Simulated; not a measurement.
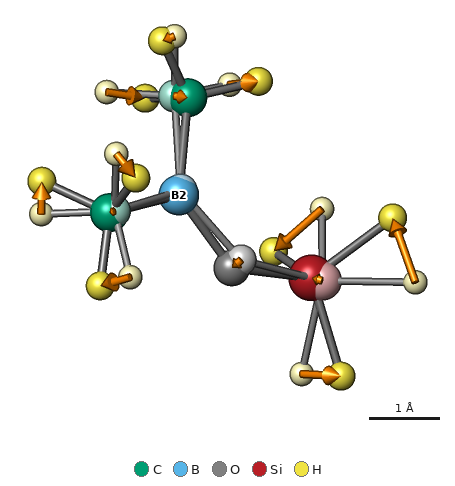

A relaxation of C₂H₉BOSi. The starting structure is drawn faded, the final one solid; orange arrows show the displacements, at their true length. The two geometries are superimposed by the best rigid fit.

A ball-and-stick model, seen from a free direction.

The start comes from PBE-D4/def2-SVP.

Theory: RKS PBE0-D4/def2-TZVP. Settings: force threshold 0.005 eV/Å; at most 150 steps.

**Which element moves most?**

Hydrogen: up to 1.07 Å, against 0.22 Å for carbon.

**What did the optimiser do to the structure, and how much energy did it gain?**

After 45 accepted moves (51 points after the start) the energy has fallen by 0.086 eV. Largest force component: 0.77 eV/Å at the start, 0.0024 eV/Å at the end. The line search rejected the trial steps at points 14, 27, 29, 37, 38, 41 of the run, counted from 0. The forces were under the threshold at step 46 (counted from 0), but the run went on from there. The atom that moves furthest after the best rigid fit is an H atom (1.07 Å). Largest moves by element: H 1.07 Å, C 0.22 Å, O 0.19 Å, Si 0.16 Å, B 0.07 Å. Some distances before and after: O–Si 1.685 → 1.649 Å, H–Si 1.500 → 1.481 Å, C–H 1.107 → 1.091 Å, B–C 1.582 → 1.568 Å. Among the angles between lasting bonds that change: B–O–Si 139.0° → 132.7°, B–C–H 111.5° → 108.8°, B–C–H 110.8° → 113.1°. Among other motions, groups turn about O–Si by about 50°, B–C by about 30°, B–C by about 20°. The run took about 19 core-minutes on a shared host.
